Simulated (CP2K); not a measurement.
**AgH3O2 (SMILES [OH][Ag-][OH2+]): GFN2-xTB**

What is the energy difference between two shapes of AgH3O2 at GFN2-xTB? 

Program for the calculation: CP2K 2026.2.

7 further runs of the same task are left out: 1 that didn't finish, 6 set aside as unsound or not needed.

## 1. Starting point

AgH3O2: 6 atoms, total charge 0, spin state singlet. SMILES: `[OH][Ag-][OH2+]`. The shape comes from GFN2-xTB, which is rough for such elements, and wasn't checked as a minimum. This is one conformer, not always the lowest.

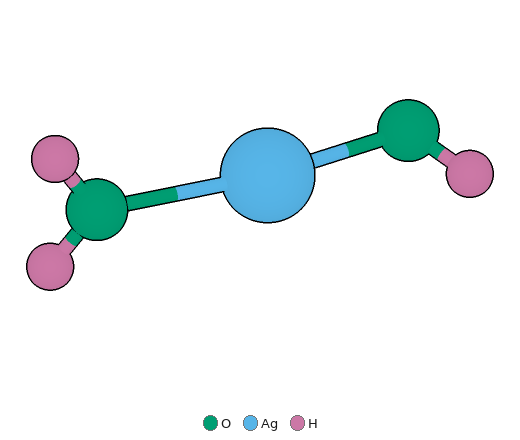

Viewed from a chosen angle; oxygen teal, silver blue, hydrogen pink.

## 2. Energy and forces at GFN2-xTB

molecule.inp reads:

```
&GLOBAL
    PROJECT molecule
    RUN_TYPE ENERGY_FORCE
    PRINT_LEVEL MEDIUM
&END GLOBAL

&FORCE_EVAL
    METHOD Quickstep
    &DFT
        &QS
            METHOD XTB
            EPS_DEFAULT 1.0E-10
            &XTB
                GFN_TYPE TBLITE
                &TBLITE
                    METHOD GFN2
                &END TBLITE
                CHECK_ATOMIC_CHARGES F
            &END XTB
        &END QS
        &POISSON
            PERIODIC NONE
            POISSON_SOLVER ANALYTIC
        &END POISSON
        &SCF
            SCF_GUESS ATOMIC
            EPS_SCF 1.0E-07
            MAX_SCF 150
            ADDED_MOS 2
            &DIAGONALIZATION
                ALGORITHM STANDARD
            &END DIAGONALIZATION
            &MIXING
                METHOD DIRECT_P_MIXING
                ALPHA 0.4
            &END MIXING
        &END SCF
        &PRINT
            &MOMENTS
                PERIODIC F
                REFERENCE COM
                MAX_MOMENT 1
            &END MOMENTS
            &MO ON
                ENERGIES T
                OCCUPATION_NUMBERS T
                NDIGITS 6
                &EACH
                    QS_SCF 0
                &END EACH
                ADD_LAST NUMERIC
            &END MO
            &HIRSHFELD OFF
            &END HIRSHFELD
        &END PRINT
    &END DFT
    &SUBSYS
        &CELL
            ABC 14 13.6 12.8
            PERIODIC NONE
        &END CELL
        &COORD
            O     -1.519370    -1.996790    -0.655360
            Ag    -0.362850    -0.432800    -0.170820
            O      1.076860     1.219440     0.575230
            H     -2.177410    -1.851400    -1.335810
            H      1.833370     1.562690     0.097670
            H      1.149390     1.498840     1.489090
        &END COORD
        &TOPOLOGY
            &CENTER_COORDINATES
            &END CENTER_COORDINATES
        &END TOPOLOGY
    &END SUBSYS
    &PRINT
        &FORCES ON
        &END FORCES
    &END PRINT
&END FORCE_EVAL
```

The run is started by

```bash
$ OMP_NUM_THREADS=1 cp2k.psmp -i molecule.inp > molecule.out 2>&1
```

Log:

```text
CP2K| version string:                                       CP2K version 2026.2
[...]
 GLOBAL| Method name                                                        CP2K
[...]
 GLOBAL| Run type                                                   ENERGY_FORCE
[...]
                             - Atoms:                                          6
[...]
                             - Spherical basis functions:                     20
[...]
 Number of electrons:                                                         26
[...]
  *** SCF run converged in    16 steps ***
[...]
  Fermi energy:                                                -0.20476241655635
[...]
 TB_DIPOLE| Moment [Debye]          3.00802446       4.49561406       0.95040448
 TB_DIPOLE| Derivative [a.u.]       0.00000000       0.00000000       0.00000000
[...]
 ENERGY| Total FORCE_EVAL ( QS ) energy [hartree]            -13.525747987671544
 FORCES| Atomic forces [hartree/bohr]
 FORCES|   Atom     x               y               z               |f|
 FORCES|      1  1.02919536E-03  9.75604152E-04  5.02175754E-04   1.50440255E-03
 FORCES|      2 -4.27190103E-04 -5.32707940E-04 -2.57814046E-04   7.29888495E-04
 FORCES|      3 -9.57150615E-04 -5.94205308E-04 -3.00885199E-04   1.16608282E-03
 FORCES|      4 -1.69550977E-04  5.02200726E-05 -1.06564411E-04   2.06459592E-04
 FORCES|      5  4.38502997E-04  1.90064841E-05 -2.63850525E-04   5.12116417E-04
 FORCES|      6  8.61933344E-05  8.20825398E-05  4.26938427E-04   4.43219195E-04
 FORCES| Sum     2.57904592E-17  2.47740196E-17 -8.26704157E-17
 FORCES| Total atomic force                                       9.00738445E-17
[...]
```

It took 0.26 s on 1 thread of Arm Neoverse V1, shared host.

## 3. The distorted shape at the same level

gas.inp reads:

```
&GLOBAL
  PROJECT_NAME gas
  RUN_TYPE ENERGY_FORCE
  PRINT_LEVEL MEDIUM
&END GLOBAL
&FORCE_EVAL
  METHOD Quickstep
  &DFT
    # Quickstep
    &QS
      METHOD XTB
      EPS_DEFAULT 1.0E-10
      &XTB
        GFN_TYPE TBLITE
        &TBLITE
          METHOD GFN2
        &END TBLITE
        CHECK_ATOMIC_CHARGES F
      &END XTB
    &END QS
    &POISSON
      PERIODIC NONE
      POISSON_SOLVER ANALYTIC
    &END POISSON
    # self-consistent field
    &SCF
      SCF_GUESS ATOMIC
      EPS_SCF 1.0E-07
      MAX_SCF 150
      ADDED_MOS 2
      &DIAGONALIZATION
        ALGORITHM STANDARD
      &END DIAGONALIZATION
      &MIXING
        METHOD DIRECT_P_MIXING
        ALPHA 0.4
      &END MIXING
    &END SCF
    &PRINT
      &MOMENTS
        PERIODIC F
        REFERENCE COM
        MAX_MOMENT 1
      &END MOMENTS
      &MO ON
        ENERGIES T
        OCCUPATION_NUMBERS T
        NDIGITS 6
        &EACH
          QS_SCF 0
        &END EACH
        ADD_LAST NUMERIC
      &END MO
      &HIRSHFELD OFF
      &END HIRSHFELD
    &END PRINT
  &END DFT
  # structure
  &SUBSYS
    # vacuum box
    &CELL
      ABC 13.9 13.6 12.6
      PERIODIC NONE
    &END CELL
    &COORD
      O     -1.597336    -2.030133    -0.733820
      Ag    -0.385877    -0.525581    -0.273563
      O      0.948862     1.118367     0.534063
      H     -2.082327    -1.945783    -1.266642
      H      1.798631     1.549176     0.177305
      H      1.111458     1.528483     1.357091
    &END COORD
    &TOPOLOGY
      &CENTER_COORDINATES
      &END CENTER_COORDINATES
    &END TOPOLOGY
  &END SUBSYS
  &PRINT
    &FORCES ON
    &END FORCES
  &END PRINT
&END FORCE_EVAL
```

The run is started by

```bash
$ OMP_NUM_THREADS=1 cp2k.psmp gas.inp > gas.out
```

Log:

```text
CP2K| version string:                                       CP2K version 2026.2
[...]
 GLOBAL| Method name                                                        CP2K
[...]
 GLOBAL| Run type                                                   ENERGY_FORCE
[...]
                             - Atoms:                                          6
[...]
                             - Spherical basis functions:                     20
[...]
 Number of electrons:                                                         26
[...]
  *** SCF run converged in    17 steps ***
[...]
  Fermi energy:                                                -0.19871782103983
[...]
 TB_DIPOLE| Moment [Debye]          3.54729353       4.77072194       1.15776527
 TB_DIPOLE| Derivative [a.u.]       0.00000000       0.00000000       0.00000000
[...]
 ENERGY| Total FORCE_EVAL ( QS ) energy [hartree]            -13.422293895595661
 FORCES| Atomic forces [hartree/bohr]
 FORCES|   Atom     x               y               z               |f|
 FORCES|      1  3.94163469E-01 -6.83089088E-02  4.32325466E-01   5.89012951E-01
 FORCES|      2  1.45298287E-03  2.08732122E-03  2.03747121E-03   3.25873564E-03
 FORCES|      3  4.85649552E-02  2.26652178E-02 -2.69225417E-02   5.99757469E-02
 FORCES|      4 -3.96568408E-01  6.57274917E-02 -4.34303766E-01   5.91782364E-01
 FORCES|      5 -2.97708941E-02 -2.43238880E-02 -1.19422723E-02   4.02563726E-02
 FORCES|      6 -1.78421055E-02  2.15276611E-03  3.88056428E-02   4.27650914E-02
 FORCES| Sum     7.97972799E-17  6.20163643E-17  7.63278329E-17
 FORCES| Total atomic force                                       1.26647437E-16
[...]
```

Run time: 0.26 s. Hardware: 1 thread of Arm Neoverse V1, shared host.

## 4. What came out

Level: GFN2-xTB.

| quantity | value |
| --- | --- |
| first shape: total energy | -13.52575 Eh |
| first shape: dipole moment (from atomic charges alone) | 5.49 D |
| first shape: HOMO energy | -9.59 eV |
| first shape: LUMO energy | -4.68 eV |
| first shape: HOMO–LUMO gap | 4.91 eV |
| first shape: largest force on an atom | 0.077 eV/Å |
| distorted shape: total energy | -13.42229 Eh |
| distorted shape: dipole moment (from atomic charges alone) | 6.06 D |
| distorted shape: HOMO energy | -9.50 eV |
| distorted shape: LUMO energy | -4.51 eV |
| distorted shape: HOMO–LUMO gap | 4.99 eV |
| distorted shape: largest force on an atom | 30.431 eV/Å |
| energy change with the atoms displaced | 2.815 eV |

**Reading.** With the atoms displaced the energy rises by 2.82 eV (65 kcal/mol). The first shape isn't relaxed at this level, so the change isn't measured from a minimum. The dipole (first shape) comes from point charges on the atoms alone, without atomic dipoles, so it is partial. The dipole (distorted shape) comes from point charges on the atoms alone, without atomic dipoles, so it is partial.
